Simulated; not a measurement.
**W3S2: single-point calculation**

System: W3S2 (P-3m1, 5 atoms in the cell).
Method: DFT PBE, scalar-relativistic, plane waves, PAW, spin-polarised.

The structure was built on a prototype by a generator; it need not be a known phase. It belongs to a series of runs on one base structure; here: A-type sesquioxide type (P-3m1, No. 164). Figures and captions count atoms from 1; the log counts them from 0 in places.

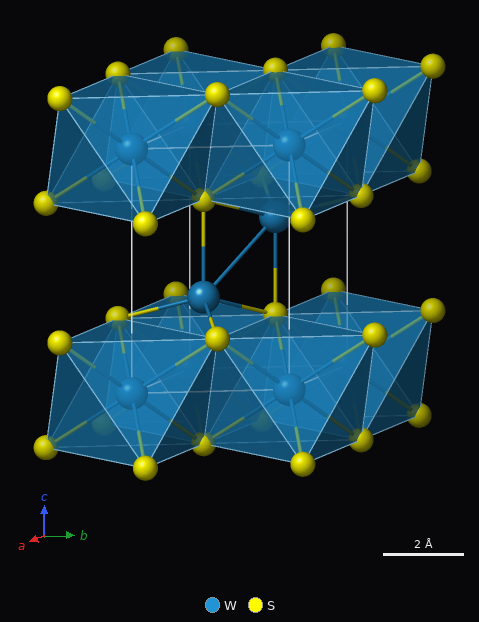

Figure 1. The input geometry (polyhedral view of the cell of the calculation, seen slightly off an axis; polyhedra are completed across the faces of the cell).

**The input**
```yaml
crystal:
  lattice:
    - [4.0291171832, 0.0, 0.0]
    - [-2.0145585916, 3.4893178355, 0.0]
    - [0.0, 0.0, 6.2686518612]
  atoms:
    - { symbol: W, position: [0.0, 0.0, 0.0] }
    - { symbol: W, position: [0.3333333333, 0.6666666667, 0.645] }
    - { symbol: W, position: [0.6666666667, 0.3333333333, 0.355] }
    - { symbol: S, position: [0.3333333333, 0.6666666667, 0.245] }
    - { symbol: S, position: [0.6666666667, 0.3333333333, 0.755] }
basis:
  ecutwfc: 420
kpoints:
  mp_grid: { grid: [6, 6, 4] }
hamiltonian:
  xc: pbe
scf:
  occupations: { method: gaussian, width: 0.1 }
  lower_state_search: "off"
output:
  forces: true
  stress: true
  eigenvalues: true
  populations: true
magnetization:
  spin_polarized: true
```

Machine: 1 thread of Intel Xeon (Sapphire Rapids), 192 GiB of memory available, shared host.

Command:
```bash
dft run input.yaml --threads 1 --pin off --max-ram 2560MiB --backend cpu --events-out ev --progress --plain --runs-dir out
```

**Log**
```
band count auto-derived: 38 (N_el = 54.0; filled up to band 27; 33 by the electrons, moments and atoms)
Engine: dft, x86_64-unknown-linux-gnu
Pseudopotentials: kind: paw
Pseudopotential: W, paw, valence charge 14, recommended cutoff 420 eV (normal), W.paw
Pseudopotential: S, paw, valence charge 6, recommended cutoff 420 eV (normal), S.paw
Functional definition: PBE
  parameter kappa = 0.804
  parameter beta = 0.06672455060314922
  exchange = pbe_x(kappa = kappa, mu = beta*pi^2/3)
  correlation = pbe_c(beta = beta)
Crystal: 5 atoms, lattice volume = 88.130 Å³
Basis set: ecut = 420 eV, 1737 PW (Γ), exchange–correlation on 54×54×90 points (8 copies of the dense FFT grid, shifted against one another)
Bands: 38, of which v1, the nominal top of the filled ones, is band 27 counted from 1 (26 counted from 0)
Symmetry: 12 space group operations
Space group: P-3m1 (ITA 164), of the structure as read, at distance tolerance 4.5e-5 Å
k-points: 24 of 144
Non-local potential: W, projectors of the file, l = 0: 3, l = 1: 2, l = 2: 2, l = 3: 1
Non-local potential: S, projectors of the file, l = 0: 2, l = 1: 2, l = 2: 2
PAW form: soft (Blöchl's): semilocal exchange-correlation on the pseudo side does not see the compensation charge
PAW one-centre angular grid: W, 590 points (default); XC on 64 Gauss nodes
PAW one-centre angular grid: S, 110 points (default); XC on 64 Gauss nodes
Initial density: superposition of atomic densities (chi_scale 0.1, normalization cell, long waves kept (reshape's long-wave potential 0.00 eV rms))
Initial wavefunctions: pseudopotential atomic-orbital guess
Functional: x = pbe(κ = 0.804, μ = 0.2195149727645171), c = pbe(β = 0.06672455060314922)
SCF iter   1: F=—  HF=-32954.932292 eV  |F-HF|=—  |Δ(HF+E_count)|=         —  Δρ=2.34e-2 (↑2.34e-2 ↓2.34e-2)  dr2=6.38e0  dr2_m=0.00e0  M=0.000 μB ∫|m|=0.000 μB  β_m=0.30  ethr=3.10e-3  ⟨swp⟩=5.6  Hψ=3932  notcnv=0  defer=2
preconditioner: auto → Kerker (q_TF=auto, 2.514 Å⁻¹)  [metal: Δε(μ)=0.031 eV  Ē_g=7.922 eV  σ=0.100 eV  W_gap=0.17  n_scr=22 (ndim 8)  ℏωp=21.7 eV  f_vac=0.000  D(μ)=5.14/eV (n_scr^D=42)]
spin=Collinear: Kerker preconditioning applied to the charge; magnetization (m = ρ↑ − ρ↓) channel mixes plain (no charge-response kernel on spin).
SCF iter   2: F=—  HF=-32950.209961 eV  |F-HF|=—  |Δ(HF+E_count)|=    4.72e0  Δρ=5.90e-2 (↑5.90e-2 ↓5.75e-2)  dr2=5.05e-1  dr2_m=2.61e0  M=6.984 μB ∫|m|=6.984 μB  ethr=3.10e-3  ⟨swp⟩=2.0  Hψ=1285  notcnv=0  defer=35
Mixer restart at iter 2: flushing history
SCF iter   3: F=—  HF=-32953.940393 eV  |F-HF|=—  |Δ(HF+E_count)|=         —  Δρ=3.14e-2 (↑3.14e-2 ↓2.66e-2)  dr2=6.55e-1  dr2_m=5.20e-1  M=3.595 μB ∫|m|=3.629 μB  β_m=0.30  ethr=9.36e-4  ⟨swp⟩=3.5  Hψ=4332  notcnv=0  defer=56
SCF iter   4: F=—  HF=-32954.098647 eV  |F-HF|=—  |Δ(HF+E_count)|=   1.58e-1  Δρ=2.43e-2 (↑2.43e-2 ↓2.16e-2)  dr2=2.94e-1  dr2_m=3.46e-1  M=3.209 μB ∫|m|=3.255 μB  β_m=0.65  ethr=9.36e-4  ⟨swp⟩=1.9  Hψ=2408  notcnv=0  defer=132
SCF iter   5: F=—  HF=-32954.428805 eV  |F-HF|=—  |Δ(HF+E_count)|=   3.30e-1  Δρ=1.02e-2 (↑1.02e-2 ↓7.15e-3)  dr2=2.24e-1  dr2_m=3.89e-2  M=2.490 μB ∫|m|=2.546 μB  β_m=0.69  ethr=5.45e-4  ⟨swp⟩=2.0  Hψ=2690  notcnv=0  defer=132
SCF iter   6: F=—  HF=-32954.468148 eV  |F-HF|=—  |Δ(HF+E_count)|=   3.93e-2  Δρ=2.90e-3 (↑2.68e-3 ↓2.90e-3)  dr2=5.78e-3  dr2_m=5.18e-3  M=1.948 μB ∫|m|=2.039 μB  β_m=0.85  ethr=4.14e-4  ⟨swp⟩=2.2  Hψ=2404  notcnv=0  defer=132
SCF iter   7: F=—  HF=-32954.477984 eV  |F-HF|=—  |Δ(HF+E_count)|=   9.84e-3  Δρ=1.21e-3 (↑1.21e-3 ↓9.99e-4)  dr2=5.94e-3  dr2_m=5.32e-4  M=1.762 μB ∫|m|=1.902 μB  β_m=0.85  ethr=1.07e-5  ⟨swp⟩=2.0  Hψ=3010  notcnv=0  defer=129
SCF iter   8: F=—  HF=-32954.478771 eV  |F-HF|=—  |Δ(HF+E_count)|=   7.87e-4  Δρ=4.46e-4 (↑3.88e-4 ↓4.46e-4)  dr2=5.19e-4  dr2_m=8.83e-5  M=1.678 μB ∫|m|=1.851 μB  β_m=0.92  ethr=1.07e-5  ⟨swp⟩=1.5  Hψ=1910  notcnv=0  defer=126
SCF iter   9: F=—  HF=-32954.478953 eV  |F-HF|=—  |Δ(HF+E_count)|=   1.82e-4  Δρ=1.85e-4 (↑1.30e-4 ↓1.85e-4)  dr2=2.43e-5  dr2_m=1.77e-5  M=1.636 μB ∫|m|=1.823 μB  β_m=0.96  ethr=9.60e-7  ⟨swp⟩=2.2  Hψ=2521  notcnv=0  defer=126
SCF iter  10: F=—  HF=-32954.478993 eV  |F-HF|=—  |Δ(HF+E_count)|=   4.00e-5  Δρ=9.18e-5 (↑9.18e-5 ↓6.96e-5)  dr2=2.44e-6  dr2_m=4.98e-6  M=1.620 μB ∫|m|=1.807 μB  β_m=0.98  ethr=4.49e-8  ⟨swp⟩=2.0  Hψ=2983  notcnv=0  defer=130
SCF iter  11: F=—  HF=-32954.479006 eV  |F-HF|=—  |Δ(HF+E_count)|=   1.33e-5  Δρ=3.40e-5 (↑3.40e-5 ↓2.78e-5)  dr2=1.11e-6  dr2_m=6.44e-7  M=1.609 μB ∫|m|=1.795 μB  β_m=0.99  ethr=4.52e-9  ⟨swp⟩=2.6  Hψ=3181  notcnv=0  defer=130
SCF iter  12: F=—  HF=-32954.479008 eV  |F-HF|=—  |Δ(HF+E_count)|=   1.62e-6  Δρ=1.05e-5 (↑1.05e-5 ↓6.99e-6)  dr2=1.22e-7  dr2_m=4.99e-8  M=1.606 μB ∫|m|=1.791 μB  β_m=1.00  ethr=2.06e-9  ⟨swp⟩=2.0  Hψ=2886  notcnv=0  defer=130
SCF iter  13: F=-32954.479008 eV  HF=-32954.479008 eV  |F-HF|=2.00e-9  |Δ(HF+E_count)|=   1.22e-7  Δρ=1.24e-6 (↑1.12e-6 ↓1.24e-6)  dr2=6.32e-9  dr2_m=3.33e-10  M=1.606 μB ∫|m|=1.790 μB  ethr=1.85e-10  ⟨swp⟩=9.9  Hψ=7063  notcnv=0
SCF 1 converged in 13 iterations: F = -32954.479008 eV  dr2 = 6.32e-9
  greatest PAW one-centre occupation: 1.000 electrons in one spin orbital (limit 2), on the W atom at site 0 (counted from 0), in its partial waves of l = 0
```

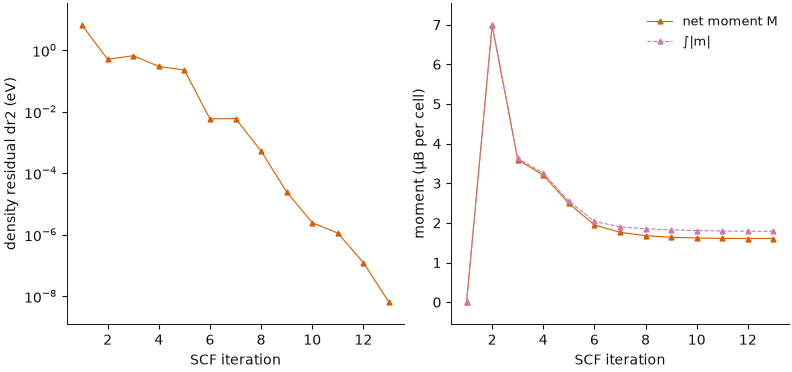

Figure 2. Convergence of the self-consistent field: density residual dr2 and magnetic moment against the SCF iteration. The residual falls almost steadily, with no more than small rises. The net moment goes from 0.0 to 1.6 μB per cell, with excursions between 0.0 and 7.0 on the way.

```
SCF converged after 13 iterations
Magnetization: 1.6057 μB (27.8028 up, 26.1972 down)
Absolute magnetization: 1.7999 μB (∫|ρ↑−ρ↓|, with the PAW one-centre terms)
Spin contamination: 0.1062 ħ² per cell (⟨S²⟩ above its minimum at these occupations)
Per-site moments (μB) at R_I (Å): [(1.1629674135939747, 1.149832479483609), (0.010017301368699313, 1.000832736632193), (0.010017301368699147, 1.000832736632193), (0.010260001970884914, 1.000832736632193), (0.010260001970884993, 1.000832736632193)]
Free energy (F): -32954.479008 eV
Harris-Foulkes:  -32954.479008 eV  (|F-HF|=2.00e-9)
Internal energy: -32954.448075 eV  (E = F + TS)
E sigma→0 (E₀):  -32954.463541 eV
Entropy (-TS):   -0.030933 eV (-6.187 meV/atom)
Fermi energy:    15.892562 eV
--- Per-component energies (eV) ---
  E_band       = -442.689409
  E_kinetic    = 1561.634386
  E_local      = -2794.471573  (includes V_loc(G=0)·N_el)
  E_nonlocal   = 62.478855
  E_hartree    = 1000.166739
  E_xc         = -989.876223
  E_vxc        = -885.044912  (∫ρ·V_xc dr)
  E_paw        = -26889.780173  (= ΣΔE_a)
  E_vpaw       = -387.619469  (= ΣTr[D̂ρ^β])
  E_aug_tail   = -0.000172  (compensation charges beyond the density's cutoff)
  E_ewald      = -4904.599915
  E_smearing   = -0.030933  (= −TS)
  E_closure    = 0.000000  (closes the sum)
  Σ components = -32954.479008   (vs F -32954.479008, Δ=0.00e0)
--- Forces (eV/Å), atoms counted from 1 ---
  atom   1  W     -0.00000000    -0.00000000     0.00000000
  atom   2  W      0.00000000     0.00000000     0.63439276
  atom   3  W     -0.00000000    -0.00000000    -0.63439276
  atom   4  S      0.00000000    -0.00000000     0.46576343
  atom   5  S     -0.00000000     0.00000000    -0.46576343
  max |Σ_I F_I| component: 1.11e-16 eV/Å
--- Stress (GPa, compression-positive) ---
      -16.637358      -0.000000      -0.000000
       -0.000000     -16.637358       0.000000
       -0.000000       0.000000     -18.054906
  P = ⅓ Tr σ = -17.1099 GPa (-171.099 kbar)
--- Band table (eV; the first three rows and the last of 48) ---
  k-point 0 ↑: bands = ["-58.7387", "-58.3829", "-58.3482", "-23.0614", "-23.0591", "-23.0591", "-22.7608", "-22.7608", "-22.7140", "-22.5947", "-22.5947", "-22.4986", "-0.1452", "0.8144", "8.1680", "9.3181", "9.3181", "9.4673", "9.4673", "10.2948", "12.5574", "12.5574", "14.1069", "14.4140", "15.3777", "15.3777", "16.2241", "16.2707", "16.2707", "16.2926", "16.2926", "16.9539", "17.8986", "17.8986", "19.0026", "20.3580", "20.3580", "21.5401"]
  k-point 1 ↑: bands = ["-58.7387", "-58.3830", "-58.3482", "-23.0638", "-23.0598", "-23.0598", "-22.7588", "-22.7588", "-22.7043", "-22.5962", "-22.5962", "-22.5061", "-0.0077", "0.6728", "8.0534", "9.0455", "9.0455", "9.7738", "9.7738", "10.1333", "12.8702", "12.8702", "14.1395", "14.6829", "14.6829", "15.1475", "15.3007", "15.3007", "16.1984", "17.1596", "17.6429", "17.6429", "18.4911", "18.4911", "19.1514", "20.1734", "20.1734", "21.1390"]
  k-point 2 ↑: bands = ["-58.7387", "-58.3831", "-58.3481", "-23.0661", "-23.0604", "-23.0604", "-22.7566", "-22.7566", "-22.6939", "-22.5977", "-22.5977", "-22.5143", "0.3210", "0.3394", "7.9555", "8.9154", "8.9154", "9.9395", "9.9395", "9.9739", "13.6056", "13.6056", "13.7955", "13.7955", "14.2452", "14.7883", "14.7883", "15.6838", "16.7919", "17.0243", "18.5601", "18.5601", "19.5398", "19.5533", "19.5533", "19.6191", "19.6191", "20.1048"]
  k-point 23 ↓: bands = ["-58.3603", "-58.3603", "-58.1623", "-22.8075", "-22.8029", "-22.8029", "-22.5666", "-22.5169", "-22.5169", "-22.3361", "-22.2390", "-22.2390", "0.9801", "0.9801", "8.4533", "8.4533", "8.8140", "10.0795", "10.0795", "10.1442", "12.8281", "13.5493", "13.8893", "13.8893", "14.2446", "16.5509", "16.5509", "16.5693", "16.7727", "16.7727", "17.7831", "17.7831", "18.5387", "18.5387", "19.6044", "20.1487", "21.0273", "21.0273"]
--- Löwdin populations: 5 sites ---
  site symbol       q [e]    m [muB]
     0      W     13.8549     1.5753
     1      W     13.8425     0.0056
     2      W     13.8425     0.0056
     3      S      5.8832    -0.0090
     4      S      5.8832    -0.0090
  spilling = 0.012848 (of n_electrons = 54.000000)
```

**File populations.tsv**
```
# site	symbol	l	j	q_up	q_dn
# orbitals = lowdin
# n_electrons = 54.000000
# spilling = 0.012848
0	W	0_5S	-	0.994756	0.994502
0	W	0_6S	-	0.443295	0.350381
0	W	1_5P	-	2.997332	2.997395
0	W	2_5D	-	3.279710	1.797565
1	W	0_5S	-	0.990284	0.990183
1	W	0_6S	-	0.320865	0.309501
1	W	1_5P	-	2.995410	2.995307
1	W	2_5D	-	2.617461	2.623458
2	W	0_5S	-	0.990284	0.990183
2	W	0_6S	-	0.320865	0.309501
2	W	1_5P	-	2.995410	2.995307
2	W	2_5D	-	2.617461	2.623458
3	S	0_3S	-	0.834205	0.824251
3	S	1_3P	-	2.102906	2.121811
4	S	0_3S	-	0.834205	0.824251
4	S	1_3P	-	2.102906	2.121811
```

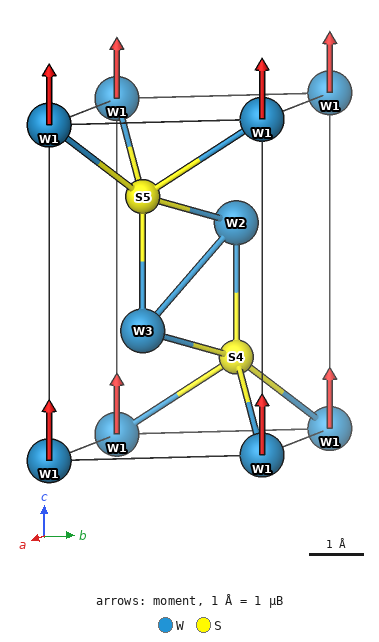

Figure 3. Magnetic moments of the sites as red arrows (ball-and-stick view of the cell of the calculation, seen slightly off an axis; atoms are numbered from 1 in the order of the input); small moments hardly show. The run is collinear, so the axis drawn is arbitrary. Site moments: W1 (1.16 μB). They are counted near the atoms and needn't add up to the moment of the cell.

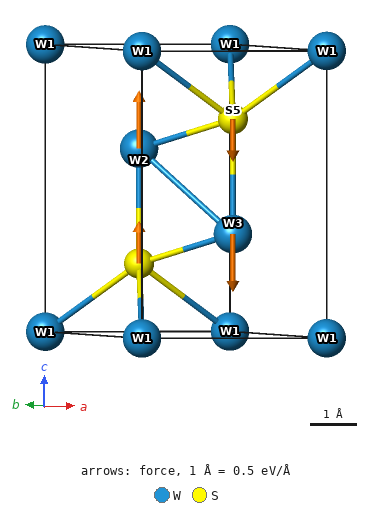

Figure 4. Forces on the atoms as orange arrows (ball-and-stick view of the cell of the calculation, seen at an oblique angle; atoms are numbered from 1 in the order of the input). The largest act on W2, W3 (0.63 eV/Å); S4, S5 (0.47 eV/Å). The geometry is not a stationary point of this energy.

**Results in brief**

```json
{"quantity": "outcome", "value": "converged"}
{"quantity": "space group (tolerance 0.01 Å)", "value": "P-3m1 (164)"}
{"quantity": "electrons treated", "value": "54"}
{"quantity": "free energy", "value": "−32954.4790 eV"}
{"quantity": "Fermi energy", "value": "15.893 eV"}
{"quantity": "gap on the k-point mesh", "value": "none (metallic)"}
{"quantity": "net moment of the cell", "value": "1.61 μB"}
{"quantity": "integrated absolute moment", "value": "1.80 μB"}
{"quantity": "pressure", "value": "−17.11 GPa"}
{"quantity": "largest force (length of the vector)", "value": "0.634 eV/Å"}
{"quantity": "wall time", "value": "9.2 s"}
{"quantity": "peak memory", "value": "0.46 GiB"}
```

**Notes**

The program warns: spin is on but no starting moments are given. Spin–orbit coupling is left out, which matters for W. The cell is under a tension of 17.1 GPa at this level, so it is not at its equilibrium volume.
